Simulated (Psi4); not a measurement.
**BF (SMILES [B]F) at r2SCAN/def2-TZVPPD**

What is the energy change on altering one bond length of BF at r2SCAN/def2-TZVPPD? 

The results are computed with Psi4 1.11.

**1. The molecule**

BF: 2 atoms, total charge 0, spin state singlet. SMILES: `[B]F`. The shape is that of a PBE0-D4/def2-TZVP optimisation.

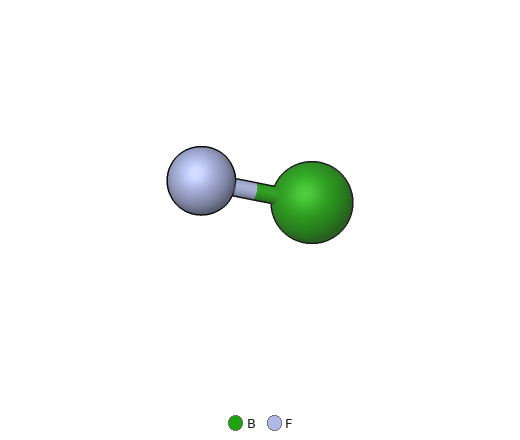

The structure, seen from a chosen angle (boron green, fluorine light blue).

**2. Energy and forces at r2SCAN/def2-TZVPPD**

calc.dat

```
memory 2200 mb

molecule {
  B      0.000000     0.000000    -0.009350
  F      0.000000     0.000000     1.253740
  symmetry c1
}

set {
  basis def2-TZVPPD
  puream true
  e_convergence 1e-09
  d_convergence 1e-08
  scf_type pk
  dft_radial_points 99
  dft_spherical_points 590
}

E, wfn = gradient("r2scan", return_wfn=True)
oeprop(wfn, "WIBERG_LOWDIN_INDICES", "LOWDIN_CHARGES", "DIPOLE")
```

Started as:

```
psi4 -i calc.dat -o calc.out -n 1
```

calc.out:

```text
[...]
  Running in c1 symmetry.
[...]
  Nuclear repulsion =   18.852951476260600
[...]
  Multiplicity = 1
[...]
  Nalpha       = 7
  Nbeta        = 7
[...]
    Number of basis functions: 77
[...]
   @RKS iter   1:  -124.61788672154012   -3.80804e-01   4.39185e-03 ADIIS/DIIS
[...]
   @RKS iter   9:  -124.65248278677078   -6.92069e-12   5.25956e-09 DIIS
[...]
    Orbital Energies [Eh]
    ---------------------
    Doubly Occupied:
       1A    -24.578360     2A     -6.733853     3A     -1.261485
       4A     -0.581195     5A     -0.492865     6A     -0.492865
       7A     -0.258159
[...]
  @RKS Final Energy:  -124.65248278677078
   => Energetics <=
    Nuclear Repulsion Energy =             18.8529514762605999
    One-Electron Energy =                -208.8856711366598802
    Two-Electron Energy =                  79.7621196495961726
    DFT Exchange-Correlation Energy =     -14.3818827759676893
    Empirical Dispersion Energy =           0.0000000000000000
    VV10 Nonlocal Energy =                  0.0000000000000000
    Total Energy =                       -124.6524827867707756
[...]
  -Total Gradient:
     Atom            X                  Y                   Z
    ------   -----------------  -----------------  -----------------
       1        0.000000001217     0.000000000991     0.004716656949
       2       -0.000000001167    -0.000000000951    -0.004590662493
[...]
 Multipole Moments:
 ------------------------------------------------------------------------------------
     Multipole            Electronic (a.u.)      Nuclear  (a.u.)        Total (a.u.)
 ------------------------------------------------------------------------------------
 L = 1.  Multiply by 2.5417464519 to convert [e a0] to [Debye]
 Dipole X            :          0.0000001            0.0000000            0.0000001
 Dipole Y            :          0.0000000            0.0000000            0.0000000
 Dipole Z            :          0.1021865            0.3254674            0.4276540
 Magnitude           :                                                    0.4276540
[...]
```

It took 18 s on 1 thread of Intel Xeon at 2.50GHz (Skylake/Cascade Lake), shared host; peak memory 0.88 GiB.

**3. The distorted shape: the energy at r2SCAN/def2-TZVPPD**

bf.dat

```
memory 2.2 GB

molecule system {
  0 1
  B      0.00000000     0.00000000    -0.37579094
  F      0.00000000     0.00000000     2.36922523
  units au
  symmetry c1
  no_reorient
  no_com
}

set {
  puream true
  e_convergence 1e-09
  d_convergence 1e-08
  scf_type pk
  dft_radial_points 99
  dft_spherical_points 590
}

energy_value, wavefunction = energy('r2scan/def2-TZVPPD', return_wfn=True)
oeprop(wavefunction, 'DIPOLE', 'MULLIKEN_CHARGES', 'MAYER_INDICES', title='R2SCAN')
print_variables()
```

Started as:

```
psi4 bf.dat bf.out -n 1
```

bf.out:

```text
[...]
  Running in c1 symmetry.
[...]
  Nuclear repulsion =   16.393346054497012
[...]
  Multiplicity = 1
[...]
  Nalpha       = 7
  Nbeta        = 7
[...]
    Number of basis functions: 77
[...]
   @RKS iter   1:  -124.59475134159231   -4.89647e-01   4.56265e-03 DIIS/ADIIS
[...]
   @RKS iter   9:  -124.63156861088764   -5.35749e-12   4.55739e-09 DIIS
[...]
    Orbital Energies [Eh]
    ---------------------
    Doubly Occupied:
       1A    -24.537731     2A     -6.771088     3A     -1.182250
       4A     -0.527637     5A     -0.432061     6A     -0.432061
       7A     -0.279989
[...]
  @RKS Final Energy:  -124.63156861088764
   => Energetics <=
    Nuclear Repulsion Energy =             16.3933460544970124
    One-Electron Energy =                -204.4438609787467271
    Two-Electron Energy =                  77.7237239256090220
    DFT Exchange-Correlation Energy =     -14.3047776122469568
    Empirical Dispersion Energy =           0.0000000000000000
    VV10 Nonlocal Energy =                  0.0000000000000000
    Total Energy =                       -124.6315686108876406
[...]
 Multipole Moments:
 ------------------------------------------------------------------------------------
     Multipole            Electronic (a.u.)      Nuclear  (a.u.)        Total (a.u.)
 ------------------------------------------------------------------------------------
 L = 1.  Multiply by 2.5417464519 to convert [e a0] to [Debye]
 Dipole X            :         -0.0000000            0.0000000           -0.0000000
 Dipole Y            :          0.0000000            0.0000000            0.0000000
 Dipole Z            :        -19.4226767           19.4440724            0.0213957
 Magnitude           :                                                    0.0213957
[...]
  Mulliken Charges: (a.u.)
   Center  Symbol    Alpha    Beta     Spin     Total
       1     B     2.36651  2.36651  0.00000  0.26698
       2     F     4.63349  4.63349  0.00000 -0.26698
   Total alpha =  7.00000, Total beta =  7.00000, Total charge = -0.00000
  Mayer Bond Indices:
[...]
```

Run time: 17 s. Hardware: 1 thread of Intel Xeon at 2.50GHz (Skylake/Cascade Lake), shared host; peak memory 0.88 GiB.

**4. Outcome**

Level: r2SCAN/def2-TZVPPD.

| quantity | value |
| --- | --- |
| first shape: total energy | -124.65248 Eh |
| first shape: dipole moment | 1.09 D |
| first shape: HOMO energy | -7.02 eV |
| first shape: LUMO energy | -1.81 eV |
| first shape: HOMO–LUMO gap | 5.21 eV |
| first shape: largest force on an atom | 0.243 eV/Å |
| distorted shape: total energy | -124.63157 Eh |
| distorted shape: dipole moment | 0.05 D |
| distorted shape: HOMO energy | -7.62 eV |
| distorted shape: LUMO energy | -2.66 eV |
| distorted shape: HOMO–LUMO gap | 4.96 eV |
| energy change with the B1–F2 bond stretched from 1.263 to 1.453 Å | 0.569 eV |

What this shows: With the B1–F2 bond stretched from 1.263 to 1.453 Å the energy rises by 0.57 eV (13.1 kcal/mol). The first shape isn't relaxed at this level, so the change isn't measured from a minimum.
